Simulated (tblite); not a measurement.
Geometry relaxation, with input and output: P3H5

- system: P3H5 (triphosphine), SMILES PPP
- method: GFN2-xTB geometry optimisation, gas phase (tblite 0.8.0)

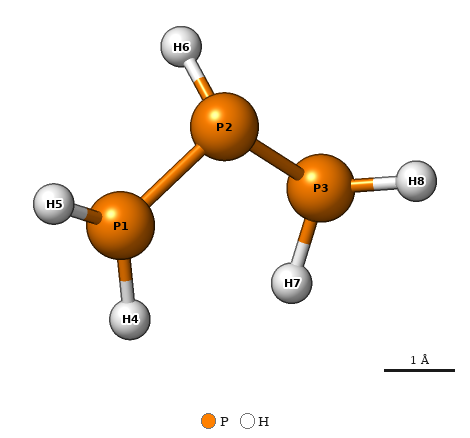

Fig. 1: The structure as given in the input (ball-and-stick view, seen at a tilt; atoms are numbered from 1 in the order of the input).

## Input
```
{"job": {"kind": "relax", "xc": "GFN2-xTB", "basis": "xTB"}, "charge": 0, "multiplicity": 1}
P      1.637000     0.383400     0.137800
P     -0.000200    -0.932900     0.520500
P     -1.805900    -0.118500    -0.329600
H      1.370300     1.657400    -0.480100
H      2.901100     0.117300     0.673600
H      0.265300    -2.230900    -0.083000
H     -1.471500     1.144400    -0.969200
H     -2.877900    -0.001400     0.636300
```

The first line tells a small driver script what to run in tblite; the rest is the geometry in Å.

Run on 1 CPU thread, shared host.

Run as:
```bash
OMP_NUM_THREADS=1 python <driver script> task.json out
```

## Output
```
step      E/eV     max force
  0    -272.00618    2.492
  1    -272.33361    2.056
  2    -273.22058    5.334
  3    -273.62515    3.579
  4    -274.24841    2.255
  5    -274.49131    1.620
  6    -274.59410    1.563
  7    -274.78543    1.431
  8    -274.86466    1.205
  9    -274.92743    0.681
 10    -274.95461    0.570
 11    -274.97412    0.526
 12    -274.98371    0.316
 13    -274.99555    0.329
 14    -275.00329    0.375
 15    -275.00984    0.366
 16    -275.01672    0.342
 17    -275.02293    0.329
 18    -275.02804    0.268
 19    -275.03132    0.177
 20    -275.03335    0.155
 21    -275.03529    0.151
 22    -275.03795    0.251
 23    -275.04217    0.321
 24    -275.04762    0.287
 25    -275.05222    0.209
 26    -275.05514    0.151
 27    -275.05740    0.141
 28    -275.06026    0.211
 29    -275.06421    0.215
 30    -275.06696    0.124
 31    -275.06802    0.080
 32    -275.06842    0.078
 33    -275.06879    0.074
 34    -275.06966    0.107
 35    -275.07142    0.179
 36    -275.07460    0.252
 37    -275.07862    0.269
 38    -275.08208    0.201
 39    -275.08399    0.117
 40    -275.08530    0.132
 41    -275.08751    0.214
 42    -275.09086    0.310
 43    -275.09496    0.234
 44    -275.09830    0.116
 45    -275.09914    0.061
 46    -275.09946    0.058
 47    -275.09984    0.069
 48    -275.10046    0.075
 49    -275.10109    0.082
 50    -275.10144    0.050
 51    -275.10160    0.034
 52    -275.10173    0.046
 53    -275.10186    0.048
 54    -275.10209    0.041
 55    -275.10232    0.044
 56    -275.10249    0.032
 57    -275.10259    0.028
 58    -275.10267    0.027
 59    -275.10277    0.027
 60    -275.10287    0.026
 61    -275.10296    0.026
 62    -275.10305    0.035
 63    -275.10316    0.037
 64    -275.10333    0.051
 65    -275.10362    0.080
 66    -275.10414    0.110
 67    -275.10494    0.127
 68    -275.10574    0.111
 69    -275.10633    0.045
 70    -275.10630    0.078
 71    -275.10651    0.021
 72    -275.10654    0.015
 73    -275.10656    0.013
 74    -275.10660    0.009
```

## Trajectory as extended XYZ (Å, eV, eV/Å), 13 of the 75 frames kept, from step=0 to step=74
```
8
Properties=species:S:1:pos:R:3:forces:R:3 step=0 energy=-272.00618
P     1.6370    0.3834    0.1378    0.0550   0.5120  -1.4670
P    -0.0002   -0.9329    0.5205   -0.0420   0.0530   2.4910
P    -1.8059   -0.1185   -0.3296   -0.4070  -0.9070  -2.2650
H     1.3703    1.6574   -0.4801    0.4290  -1.2600   0.8220
H     2.9011    0.1173    0.6736   -1.0300   0.3590  -0.0570
H     0.2653   -2.2309   -0.0830   -0.1880   1.0500  -0.8440
H    -1.4715    1.1444   -0.9692   -0.2800  -0.5090   1.2900
H    -2.8779   -0.0014    0.6363    1.4640   0.7020   0.0300
8
Properties=species:S:1:pos:R:3:forces:R:3 step=6 energy=-274.59410
P     1.6416    0.1337   -0.2457    0.3950   1.1680  -0.7450
P    -0.0535   -0.8817    0.7405   -0.0130   0.7320  -0.2520
P    -1.7991   -0.2889   -0.5156    0.5870  -0.0600  -0.0440
H     1.4015    1.6166   -0.2880   -0.0710  -1.4770   0.5060
H     2.6804    0.2357    0.7278   -0.8460  -0.0530   0.0320
H     0.2252   -1.9434   -0.1205   -0.0650  -0.2190   0.1370
H    -1.5049    1.0541   -0.7430    0.2400  -0.0240  -0.0500
H    -2.5730    0.0927    0.5508   -0.2270  -0.0680   0.4160
8
Properties=species:S:1:pos:R:3:forces:R:3 step=12 energy=-274.98371
P     1.7000    0.1593   -0.4003    0.1690   0.1800  -0.0560
P     0.0374   -0.7420    0.6546   -0.2970  -0.0870   0.0620
P    -1.7560   -0.2747   -0.5106    0.1910  -0.0230  -0.1820
H     1.3376    1.4827   -0.1878   -0.2060   0.1220  -0.0420
H     2.4895    0.2240    0.7499   -0.0160  -0.2020  -0.0750
H     0.2047   -1.9428   -0.0368    0.0350  -0.1020   0.1690
H    -1.4445    1.0582   -0.7439    0.0200   0.1290   0.0110
H    -2.5507    0.0541    0.5812    0.1030  -0.0190   0.1140
8
Properties=species:S:1:pos:R:3:forces:R:3 step=18 energy=-275.02804
P     1.6830    0.2003   -0.4306   -0.0850  -0.2330   0.1020
P     0.0250   -0.7264    0.6414    0.0440   0.0000  -0.0500
P    -1.7250   -0.2493   -0.5599    0.0910  -0.0150  -0.0230
H     1.2551    1.4987   -0.1762   -0.0130   0.0930   0.1100
H     2.4630    0.1534    0.7313   -0.0210   0.0730  -0.1920
H     0.2132   -1.9822    0.0528    0.0100   0.0610   0.0580
H    -1.4214    1.1001   -0.7322    0.0390   0.0360   0.0300
H    -2.4748    0.0244    0.5797   -0.0650  -0.0150  -0.0360
8
Properties=species:S:1:pos:R:3:forces:R:3 step=25 energy=-275.05222
P     1.6005    0.1906   -0.4496   -0.0160   0.1220  -0.0740
P     0.0057   -0.7245    0.6953    0.0800  -0.0120  -0.0480
P    -1.6661   -0.2208   -0.5985   -0.0830  -0.0040   0.1300
H     1.2201    1.4914   -0.1092   -0.0210  -0.0160  -0.0230
H     2.4870    0.1513    0.6141    0.1200  -0.0880   0.0630
H     0.2276   -1.9923    0.1370   -0.0730   0.0820   0.0570
H    -1.3636    1.1452   -0.6970   -0.0090  -0.1000   0.1030
H    -2.4931   -0.0220    0.5141    0.0020   0.0160  -0.2080
8
Properties=species:S:1:pos:R:3:forces:R:3 step=31 energy=-275.06802
P     1.5749    0.2138   -0.4739    0.0150  -0.0080   0.0150
P     0.0162   -0.7026    0.7232   -0.0270   0.0560   0.0190
P    -1.6317   -0.2230   -0.6081   -0.0020   0.0080  -0.0270
H     1.1926    1.4943   -0.0686    0.0750   0.0280   0.0020
H     2.5298    0.1192    0.5370   -0.0290  -0.0180  -0.0250
H     0.2095   -1.9824    0.2022    0.0110  -0.0300   0.0020
H    -1.3300    1.1406   -0.6327   -0.0370   0.0120   0.0000
H    -2.5433   -0.0411    0.4272   -0.0050  -0.0490   0.0130
8
Properties=species:S:1:pos:R:3:forces:R:3 step=37 energy=-275.07862
P     1.5558    0.2313   -0.4860   -0.0300   0.0710  -0.0450
P    -0.0060   -0.6464    0.7434    0.0800  -0.1470  -0.0830
P    -1.6211   -0.2173   -0.6395   -0.0150  -0.0010   0.0350
H     1.3075    1.5385   -0.0423   -0.0330  -0.1280  -0.0150
H     2.5418    0.0552    0.4728    0.0690  -0.0690   0.0760
H     0.2037   -1.9618    0.2724   -0.0060   0.2590   0.0730
H    -1.3821    1.1563   -0.5811   -0.0590   0.0500  -0.0170
H    -2.5815   -0.1369    0.3666   -0.0040  -0.0340  -0.0240
8
Properties=species:S:1:pos:R:3:forces:R:3 step=43 energy=-275.09496
P     1.5811    0.2472   -0.5159    0.0510  -0.0450   0.0120
P    -0.0084   -0.5278    0.7343   -0.0690   0.1920   0.1140
P    -1.6191   -0.2030   -0.6765   -0.0800   0.1110   0.0990
H     1.4518    1.5420   -0.0126   -0.0050   0.0030   0.0020
H     2.5454   -0.0830    0.4322    0.0440   0.0220  -0.0250
H     0.2093   -1.8469    0.3678    0.0340  -0.2050  -0.0790
H    -1.5268    1.1881   -0.5257   -0.0710  -0.0840  -0.0270
H    -2.6151   -0.2977    0.3028    0.0970   0.0060  -0.0970
8
Properties=species:S:1:pos:R:3:forces:R:3 step=49 energy=-275.10109
P     1.5980    0.2453   -0.5174    0.0600  -0.0310   0.0470
P    -0.0158   -0.4639    0.7458    0.0030  -0.0270  -0.0140
P    -1.6211   -0.1857   -0.6865    0.0210  -0.0030  -0.0190
H     1.5490    1.5412   -0.0054   -0.0180   0.0200  -0.0040
H     2.5655   -0.1376    0.4123   -0.0200   0.0210  -0.0430
H     0.2066   -1.8014    0.3980   -0.0400   0.0120   0.0120
H    -1.6419    1.1970   -0.5024   -0.0110   0.0240   0.0030
H    -2.6223   -0.3761    0.2618    0.0050  -0.0150   0.0180
8
Properties=species:S:1:pos:R:3:forces:R:3 step=56 energy=-275.10249
P     1.6104    0.2369   -0.5144   -0.0010   0.0070   0.0180
P    -0.0108   -0.4681    0.7435   -0.0010  -0.0040  -0.0080
P    -1.6156   -0.1788   -0.6874    0.0040   0.0220  -0.0100
H     1.5336    1.5377   -0.0115    0.0050  -0.0220  -0.0230
H     2.5817   -0.1229    0.4176   -0.0160   0.0100   0.0020
H     0.1801   -1.8099    0.3959    0.0000   0.0100   0.0030
H    -1.6515    1.2054   -0.5038    0.0090  -0.0160   0.0190
H    -2.6097   -0.3816    0.2665    0.0010  -0.0080  -0.0010
8
Properties=species:S:1:pos:R:3:forces:R:3 step=62 energy=-275.10305
P     1.6195    0.2332   -0.5166   -0.0100  -0.0070  -0.0120
P    -0.0150   -0.4426    0.7399    0.0120  -0.0030   0.0040
P    -1.6139   -0.1667   -0.6987    0.0070  -0.0130   0.0110
H     1.5643    1.5358   -0.0193   -0.0020  -0.0020  -0.0150
H     2.5833   -0.1379    0.4169   -0.0030   0.0020   0.0200
H     0.1656   -1.7897    0.4126    0.0130  -0.0090  -0.0030
H    -1.6844    1.2082   -0.4786   -0.0070   0.0320   0.0110
H    -2.6013   -0.4215    0.2502   -0.0090  -0.0010  -0.0170
8
Properties=species:S:1:pos:R:3:forces:R:3 step=68 energy=-275.10574
P     1.6477    0.1733   -0.5133    0.0370   0.0140   0.0380
P    -0.0058   -0.4455    0.7454   -0.0120   0.0090   0.0090
P    -1.5848   -0.1035   -0.7006    0.0620   0.0320  -0.0860
H     1.5397    1.5125   -0.1318   -0.0020  -0.0160  -0.0130
H     2.5927   -0.0841    0.4800   -0.0290   0.0050  -0.0260
H     0.1252   -1.7964    0.4111    0.0070  -0.0160  -0.0030
H    -1.7122    1.2483   -0.3696   -0.0190  -0.0480   0.0210
H    -2.5843   -0.4859    0.1852   -0.0430   0.0200   0.0610
8
Properties=species:S:1:pos:R:3:forces:R:3 step=74 energy=-275.10660
P     1.6524    0.1645   -0.5076    0.0040   0.0030   0.0040
P    -0.0045   -0.4636    0.7423   -0.0020  -0.0010  -0.0050
P    -1.5809   -0.1014   -0.7015   -0.0020   0.0030  -0.0070
H     1.5144    1.5082   -0.1543    0.0020  -0.0090   0.0010
H     2.5877   -0.0587    0.5000    0.0000   0.0050  -0.0020
H     0.1252   -1.8120    0.3945    0.0040  -0.0020   0.0040
H    -1.6934    1.2477   -0.3612   -0.0040  -0.0030   0.0040
H    -2.5830   -0.4659    0.1941   -0.0020   0.0040   0.0020
```

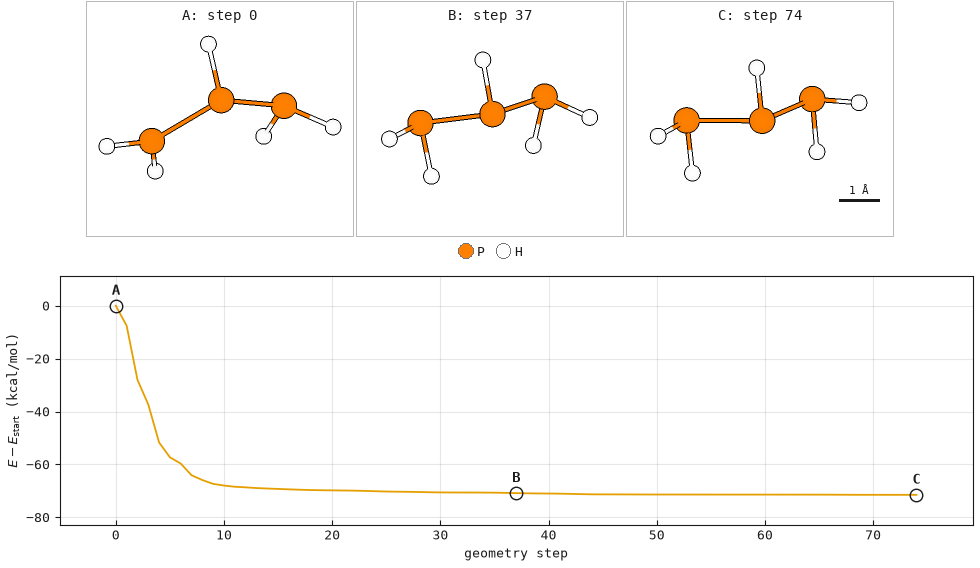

Fig. 2: Frames of the relaxation (ball-and-stick view, seen at a tilt) above the curves, on which the letters mark them (steps are counted from 0).

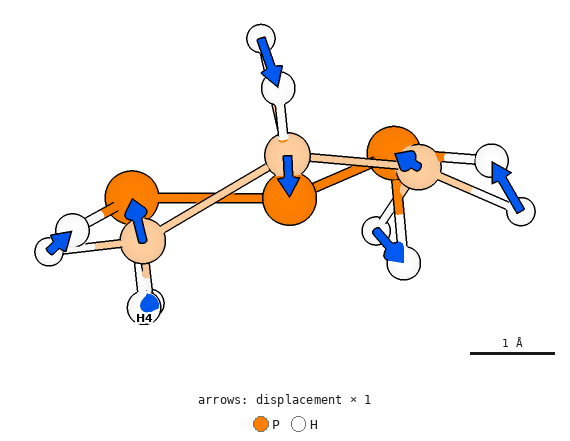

Fig. 3: Start (faint) and end (solid) with the displacements as blue arrows, at true length (ball-and-stick view, seen at a tilt). The two geometries are laid on each other by the best rigid fit. After 74 geometry steps the energy has fallen by 71.5 kcal/mol. Largest force component: 2.5 eV/Å at the start, 0.009 eV/Å at the end. H8 moves most after the best rigid fit: 0.71 Å. By element the largest moves are H 0.71 Å, P 0.68 Å. Among the contacts that change: P3–H7 1.455 → 1.396 Å, P2–H6 1.456 → 1.399 Å, P3–H8 1.448 → 1.393 Å, P1–H4 1.441 → 1.396 Å. Among the angles that change: H4–P1–H5 120.0° → 92.2°, P2–P1–H5 120.5° → 92.8°, P2–P1–H4 118.7° → 93.3°. (Atoms are counted from 1 in the order of the input.)

## Results in brief

```tsv
quantity	value
outcome	converged
total energy	−275.1066 eV
peak memory	0.19 GiB
```

Timing: the GFN2-xTB geometry optimisation behind this (8 atoms in its input) needed 0.36 s of wall time on one thread of Arm Neoverse V1. The machine was shared with other jobs, which can slow a run.
